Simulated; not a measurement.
# Tl: geometry relaxation (part 1 of 2)

- system: Tl (P6₃/mmc, 2 atoms in the cell)
- method: DFT PBE, scalar-relativistic, plane waves, PAW, no spin polarisation

Figures and captions count atoms from 1; the log counts them from 0 in places.

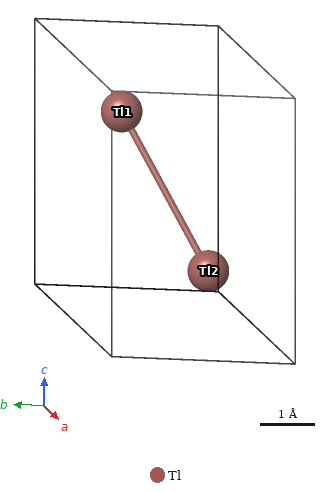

The starting structure (ball-and-stick view of the cell of the calculation, seen at an oblique angle; atoms are numbered from 1 in the order of the input). Near neighbours in the crystal (not all of them lie inside the picture): Tl has 12 Tl at 3.41 to 3.46 Å.

## Results in brief

| quantity | value |
| --- | --- |
| outcome | converged |
| space group (tolerance 0.01 Å) | P6₃/mmc (194) |
| electrons treated | 26 |
| free energy | −22888.3052 eV |
| Fermi energy | 9.145 eV |
| gap on the k-point mesh | none (metallic) |
| pressure | −0.02 GPa |
| final volume | 62.89 Å³ |
| largest force (length of the vector) at the end | under 0.001 eV/Å |
| final cell | a = 3.612 Å, b = 3.612 Å, c = 5.565 Å, α = 90.00°, β = 90.00°, γ = 120.00° |
| hardware | 2 threads of Arm Neoverse V1, 24 GiB of memory available, shared host |
| wall time | 23 s (CPU time 46 s) |
| peak memory | 0.41 GiB |

Spin–orbit coupling is left out, which matters for Tl.

## The input
```yaml
crystal:
  lattice:
    - [3.4600006282, 0.0, 0.0]
    - [-1.7300003141, 2.9964484412, 0.0]
    - [0.0, 0.0, 5.5325410045]
  atoms:
    - { symbol: Tl, position: [0.3333333333, 0.6666666667, 0.75] }
    - { symbol: Tl, position: [0.6666666667, 0.3333333333, 0.25] }
basis:
  ecutwfc: 420
kpoints:
  mp_grid: { grid: [15, 15, 8] }
hamiltonian:
  xc: pbe
scf:
  occupations: { method: gaussian, width: 0.1 }
output:
  forces: true
  stress: true
  eigenvalues: true
relax:
  adjacent_minimum: "off"
  f_tol: 0.005
  max_steps: 80
  cell: { stress_tol: 0.05 }
```

Launched with:
```bash
dft run input.yaml --threads 2 --pin off --max-ram 5632MiB --backend cpu --events-out ev --progress --plain --runs-dir out
```

## Log
```
Engine: dft, aarch64-unknown-linux-gnu
Pseudopotentials: kind: paw
Pseudopotential: Tl, paw, valence charge 13, recommended cutoff 420 eV (normal), Tl.paw
Functional definition: PBE
  parameter kappa = 0.804
  parameter beta = 0.06672455060314922
  exchange = pbe_x(kappa = kappa, mu = beta*pi^2/3)
  correlation = pbe_c(beta = beta)
Crystal: 2 atoms, lattice volume = 57.360 Å³
Basis set: ecut = 420 eV, 1105 PW (Γ), exchange–correlation on 48×48×80 points (8 copies of the dense FFT grid, shifted against one another)
Bands: 17, of which v1, the nominal top of the filled ones, is band 13 counted from 1 (12 counted from 0)
Symmetry: 24 space group operations
Space group: P63/mmc (ITA 194), of the structure as read, at distance tolerance 3.9e-5 Å
k-points: 135 of 1800
Non-local potential: Tl, projectors of the file, l = 0: 2, l = 1: 2, l = 2: 2, l = 3: 1
PAW form: soft (Blöchl's): semilocal exchange-correlation on the pseudo side does not see the compensation charge
PAW one-centre angular grid: Tl, 590 points (default); XC on 64 Gauss nodes
Initial density: superposition of atomic densities (neutral atoms: chi_scale 0, normalization atom), corrected by the library's trained network
Initial wavefunctions: pseudopotential atomic-orbital guess
Functional: x = pbe(κ = 0.804, μ = 0.2195149727645171), c = pbe(β = 0.06672455060314922)
SCF iter   1: F=—  HF=-22888.258037 eV  |F-HF|=—  |Δ(HF+E_count)|=         —  Δρ=5.63e-4  dr2=1.86e-4  ethr=1.77e-3  ⟨swp⟩=5.8  Hψ=11225  notcnv=0
preconditioner: auto → Kerker (q_TF=auto, 2.391 Å⁻¹)  [metal: Δε(μ)=0.022 eV  Ē_g=13.759 eV  σ=0.100 eV  W_gap=0.12  n_scr=22 (ndim 8)  ℏωp=25.0 eV  f_vac=0.000  D(μ)=0.96/eV (n_scr^D=2)]
SCF iter   2: F=—  HF=-22888.256272 eV  |F-HF|=—  |Δ(HF+E_count)|=   1.76e-3  Δρ=3.58e-4  dr2=7.55e-5  ethr=7.17e-7  ⟨swp⟩=2.5  Hψ=5009  notcnv=0
SCF iter   3: F=—  HF=-22888.256308 eV  |F-HF|=—  |Δ(HF+E_count)|=   3.65e-5  Δρ=1.30e-4  dr2=1.37e-5  ethr=2.90e-7  ⟨swp⟩=1.9  Hψ=2562  notcnv=0
SCF iter   4: F=—  HF=-22888.256308 eV  |F-HF|=—  |Δ(HF+E_count)|=   1.93e-7  Δρ=4.69e-5  dr2=7.62e-7  ethr=5.25e-8  ⟨swp⟩=3.0  Hψ=4038  notcnv=0
iter 5 did not close the SCF: its close was put off for the readings that it lacked (scf_convergence_deferred on its scf_iter line)
SCF iter   5: F=-22888.256309 eV  HF=-22888.256309 eV  |F-HF|=3.54e-8  |Δ(HF+E_count)|=   5.33e-7  Δρ=1.21e-5  dr2=6.76e-8  ethr=2.93e-9  ⟨swp⟩=2.0  Hψ=4031  notcnv=0
SCF iter   6: F=-22888.256309 eV  HF=-22888.256309 eV  |F-HF|=6.80e-9  |Δ(HF+E_count)|=   6.53e-9  Δρ=4.29e-6  dr2=9.44e-9  ethr=2.60e-10  ⟨swp⟩=2.5  Hψ=7576  notcnv=0
SCF 1 converged in 6 iterations: F = -22888.256309 eV  dr2 = 9.44e-9
  greatest PAW one-centre occupation: 0.962 electrons in one spin orbital (limit 2), on the Tl atom at site 1 (counted from 0), in its partial waves of l = 2
relax step   1: F+E_penalty+E_count = -22888.25630882 eV  Δ(F+E_penalty+E_count) = +0.000e0 eV  max|allowed force component| = 2.602e-17 eV/Å  Δτ_max = 0.0000 Å  P = +3.043 GPa  Ω = 57.360 Å³  (6 SCF iters, dr2 threshold 1.00e-7 eV, accepted)
Crystal: 2 atoms, lattice volume = 61.711 Å³
Basis set: ecut = 420 eV, 1201 PW (Γ), exchange–correlation on 48×48×80 points (8 copies of the dense FFT grid, shifted against one another)
Initial density: handed on by an earlier stage of this run
Initial wavefunctions: those handed on with the density
iter 1 solved again at ethr=6.21e-6 eV; its pass at ethr=3.10e-3 eV (dr2=1.61e-3 eV) is discarded
SCF iter   1: F=—  HF=-22888.301110 eV  |F-HF|=—  |Δ(HF+E_count)|=         —  Δρ=1.37e-3  dr2=1.75e-3  ethr=6.21e-6  ⟨swp⟩=1.9  Hψ=15167  notcnv=0
preconditioner: auto → Kerker (q_TF=auto, 2.362 Å⁻¹)  [metal: Δε(μ)=0.049 eV  Ē_g=13.496 eV  σ=0.100 eV  W_gap=0.26  n_scr=22 (ndim 8)  ℏωp=24.1 eV  f_vac=0.000  D(μ)=0.99/eV (n_scr^D=2)]
SCF iter   2: F=—  HF=-22888.300645 eV  |F-HF|=—  |Δ(HF+E_count)|=   4.65e-4  Δρ=8.02e-4  dr2=5.53e-4  ethr=6.21e-6  ⟨swp⟩=2.0  Hψ=3978  notcnv=0
SCF iter   3: F=—  HF=-22888.300496 eV  |F-HF|=—  |Δ(HF+E_count)|=   1.49e-4  Δρ=2.11e-4  dr2=2.72e-5  ethr=2.13e-6  ⟨swp⟩=3.0  Hψ=4180  notcnv=0
SCF iter   4: F=—  HF=-22888.300494 eV  |F-HF|=—  |Δ(HF+E_count)|=   2.74e-6  Δρ=3.29e-5  dr2=4.46e-7  ethr=1.05e-7  ⟨swp⟩=2.0  Hψ=4053  notcnv=0
SCF iter   5: F=-22888.300494 eV  HF=-22888.300494 eV  |F-HF|=2.37e-8  |Δ(HF+E_count)|=   6.95e-7  Δρ=5.87e-6  dr2=1.85e-8  ethr=7.69e-10  ⟨swp⟩=5.0  Hψ=9288  notcnv=0
SCF 2 converged in 5 iterations: F = -22888.300494 eV  dr2 = 1.85e-8
relax step   2: F+E_penalty+E_count = -22888.30049446 eV  Δ(F+E_penalty+E_count) = -4.419e-2 eV  max|allowed force component| = 2.082e-17 eV/Å  Δτ_max = 0.0000 Å  P = +0.467 GPa  Ω = 61.711 Å³  energy of the carried Pulay correction = -1.185e-3 eV  (5 SCF iters, dr2 threshold 2.00e-7 eV, accepted)
Crystal: 2 atoms, lattice volume = 62.614 Å³
Basis set: ecut = 420 eV, 1213 PW (Γ), exchange–correlation on 48×48×80 points (8 copies of the dense FFT grid, shifted against one another)
iter 1 solved again at ethr=2.81e-7 eV; its pass at ethr=3.10e-3 eV (dr2=7.30e-5 eV) is discarded
SCF iter   1: F=—  HF=-22888.302596 eV  |F-HF|=—  |Δ(HF+E_count)|=         —  Δρ=2.68e-4  dr2=7.02e-5  ethr=2.81e-7  ⟨swp⟩=2.2  Hψ=15417  notcnv=0
preconditioner: auto → Kerker (q_TF=auto, 2.357 Å⁻¹)  [metal: Δε(μ)=0.040 eV  Ē_g=13.418 eV  σ=0.100 eV  W_gap=0.22  n_scr=22 (ndim 8)  ℏωp=23.9 eV  f_vac=0.000  D(μ)=0.92/eV (n_scr^D=2)]
SCF iter   2: F=—  HF=-22888.302577 eV  |F-HF|=—  |Δ(HF+E_count)|=   1.96e-5  Δρ=1.63e-4  dr2=2.44e-5  ethr=2.70e-7  ⟨swp⟩=2.0  Hψ=3938  notcnv=0
SCF iter   3: F=—  HF=-22888.302571 eV  |F-HF|=—  |Δ(HF+E_count)|=   5.32e-6  Δρ=4.44e-5  dr2=1.60e-6  ethr=9.37e-8  ⟨swp⟩=2.7  Hψ=4090  notcnv=0
SCF iter   4: F=-22888.302572 eV  HF=-22888.302572 eV  |F-HF|=2.72e-8  |Δ(HF+E_count)|=   7.06e-8  Δρ=8.35e-6  dr2=4.75e-8  ethr=7.69e-10  ⟨swp⟩=2.6  Hψ=8781  notcnv=0
SCF 3 converged in 4 iterations: F = -22888.302572 eV  dr2 = 4.75e-8
  greatest PAW one-centre occupation: 0.963 electrons in one spin orbital (limit 2), on the Tl atom at site 1 (counted from 0), in its partial waves of l = 2
relax step   3: F+E_penalty+E_count = -22888.30257158 eV  Δ(F+E_penalty+E_count) = -2.077e-3 eV  max|allowed force component| = 4.163e-17 eV/Å  Δτ_max = 0.0000 Å  P = +0.075 GPa  Ω = 62.614 Å³  energy of the carried Pulay correction = -1.414e-3 eV  (4 SCF iters, dr2 threshold 2.00e-7 eV, accepted)
Crystal: 2 atoms, lattice volume = 63.020 Å³
Basis set: ecut = 420 eV, 1231 PW (Γ), exchange–correlation on 48×48×80 points (8 copies of the dense FFT grid, shifted against one another)
iter 1 solved again at ethr=1.10e-7 eV; its pass at ethr=3.10e-3 eV (dr2=2.86e-5 eV) is discarded
SCF iter   1: F=—  HF=-22888.303239 eV  |F-HF|=—  |Δ(HF+E_count)|=         —  Δρ=1.57e-4  dr2=2.48e-5  ethr=1.10e-7  ⟨swp⟩=2.8  Hψ=15337  notcnv=0
preconditioner: auto → Kerker (q_TF=auto, 2.354 Å⁻¹)  [metal: Δε(μ)=0.027 eV  Ē_g=13.386 eV  σ=0.100 eV  W_gap=0.15  n_scr=22 (ndim 8)  ℏωp=23.9 eV  f_vac=0.000  D(μ)=0.84/eV (n_scr^D=2)]
SCF iter   2: F=—  HF=-22888.303234 eV  |F-HF|=—  |Δ(HF+E_count)|=   4.53e-6  Δρ=1.06e-4  dr2=1.13e-5  ethr=9.54e-8  ⟨swp⟩=1.0  Hψ=2295  notcnv=0
SCF iter   3: F=—  HF=-22888.303233 eV  |F-HF|=—  |Δ(HF+E_count)|=   1.02e-6  Δρ=2.40e-5  dr2=6.29e-7  ethr=4.35e-8  ⟨swp⟩=2.1  Hψ=4037  notcnv=0
SCF iter   4: F=-22888.303233 eV  HF=-22888.303233 eV  |F-HF|=1.01e-8  |Δ(HF+E_count)|=   5.34e-8  Δρ=5.97e-6  dr2=2.24e-8  ethr=3.96e-10  ⟨swp⟩=5.0  Hψ=10283  notcnv=0
SCF 4 converged in 4 iterations: F = -22888.303233 eV  dr2 = 2.24e-8
relax step   4: F+E_penalty+E_count = -22888.30323338 eV  Δ(F+E_penalty+E_count) = -6.618e-4 eV  max|allowed force component| = 1.850e-17 eV/Å  Δτ_max = 0.0000 Å  P = -0.080 GPa  Ω = 63.020 Å³  energy of the carried Pulay correction = -1.515e-3 eV  (4 SCF iters, dr2 threshold 1.03e-7 eV, accepted)
Crystal: 2 atoms, lattice volume = 62.897 Å³
Basis set: ecut = 420 eV, 1207 PW (Γ), exchange–correlation on 48×48×80 points (8 copies of the dense FFT grid, shifted against one another)
iter 1 solved again at ethr=9.71e-8 eV; its pass at ethr=3.10e-3 eV (dr2=2.52e-5 eV) is discarded
SCF iter   1: F=—  HF=-22888.303862 eV  |F-HF|=—  |Δ(HF+E_count)|=         —  Δρ=1.46e-4  dr2=1.83e-5  ethr=9.71e-8  ⟨swp⟩=2.4  Hψ=15452  notcnv=0
preconditioner: auto → Kerker (q_TF=auto, 2.355 Å⁻¹)  [metal: Δε(μ)=0.019 eV  Ē_g=13.386 eV  σ=0.100 eV  W_gap=0.11  n_scr=22 (ndim 8)  ℏωp=23.9 eV  f_vac=0.000  D(μ)=0.74/eV (n_scr^D=2)]
SCF iter   2: F=—  HF=-22888.303861 eV  |F-HF|=—  |Δ(HF+E_count)|=   2.07e-7  Δρ=1.01e-4  dr2=9.47e-6  ethr=7.04e-8  ⟨swp⟩=1.0  Hψ=2295  notcnv=0
SCF iter   3: F=—  HF=-22888.303862 eV  |F-HF|=—  |Δ(HF+E_count)|=   4.91e-7  Δρ=2.23e-5  dr2=5.83e-7  ethr=3.64e-8  ⟨swp⟩=1.7  Hψ=3137  notcnv=0
SCF iter   4: F=-22888.303862 eV  HF=-22888.303862 eV  |F-HF|=5.09e-9  |Δ(HF+E_count)|=   3.59e-8  Δρ=5.66e-6  dr2=1.82e-8  ethr=6.26e-10  ⟨swp⟩=5.0  Hψ=10172  notcnv=0
SCF 5 converged in 4 iterations: F = -22888.303862 eV  dr2 = 1.82e-8
relax step   5: F+E_penalty+E_count = -22888.30386199 eV  Δ(F+E_penalty+E_count) = -6.286e-4 eV  max|allowed force component| = 3.123e-17 eV/Å  Δτ_max = 0.0000 Å  P = -0.014 GPa  Ω = 62.897 Å³  energy of the carried Pulay correction = -1.484e-3 eV  (4 SCF iters, dr2 threshold 1.63e-7 eV, accepted)
Crystal: 2 atoms, lattice volume = 62.895 Å³
Basis set: ecut = 420 eV, 1219 PW (Γ), exchange–correlation on 48×48×80 points (8 copies of the dense FFT grid, shifted against one another)
iter 1 solved again at ethr=2.81e-7 eV; its pass at ethr=3.10e-3 eV (dr2=7.30e-5 eV) is discarded
SCF iter   1: F=—  HF=-22888.303934 eV  |F-HF|=—  |Δ(HF+E_count)|=         —  Δρ=5.44e-5  dr2=2.47e-6  ethr=2.81e-7  ⟨swp⟩=3.0  Hψ=14907  notcnv=0
preconditioner: auto → Kerker (q_TF=auto, 2.355 Å⁻¹)  [metal: Δε(μ)=0.070 eV  Ē_g=13.385 eV  σ=0.100 eV  W_gap=0.36  n_scr=22 (ndim 8)  ℏωp=23.9 eV  f_vac=0.000  D(μ)=0.70/eV (n_scr^D=2)]
SCF iter   2: F=—  HF=-22888.303934 eV  |F-HF|=—  |Δ(HF+E_count)|=   4.94e-8  Δρ=3.82e-5  dr2=1.35e-6  ethr=9.51e-9  ⟨swp⟩=1.1  Hψ=2347  notcnv=0
SCF iter   3: F=—  HF=-22888.303935 eV  |F-HF|=—  |Δ(HF+E_count)|=   1.17e-7  Δρ=6.19e-6  dr2=2.43e-8  ethr=5.18e-9  ⟨swp⟩=2.0  Hψ=2922  notcnv=0
SCF iter   4: F=-22888.303935 eV  HF=-22888.303935 eV  |F-HF|=1.68e-9  |Δ(HF+E_count)|=   4.95e-9  Δρ=2.59e-6  dr2=2.90e-9  ethr=6.01e-11  ⟨swp⟩=4.2  Hψ=8073  notcnv=0
SCF 6 converged in 4 iterations: F = -22888.303935 eV  dr2 = 2.90e-9
relax step   6: F+E_penalty+E_count = -22888.30393453 eV  Δ(F+E_penalty+E_count) = -7.255e-5 eV  max|allowed force component| = 7.633e-17 eV/Å  Δτ_max = 0.0000 Å  P = -0.007 GPa  Ω = 62.895 Å³  energy of the carried Pulay correction = -1.484e-3 eV  (4 SCF iters, dr2 threshold 1.56e-8 eV, accepted)
Basis set: ecut = 420 eV, 1219 PW (Γ), exchange–correlation on 50×50×80 points (8 copies of the dense FFT grid, shifted against one another)
Initial wavefunctions: pseudopotential atomic-orbital guess (no wavefunctions were taken with the density)
iter 1 solved again at ethr=9.18e-8 eV; its pass at ethr=3.10e-3 eV (dr2=2.39e-5 eV) is discarded
```
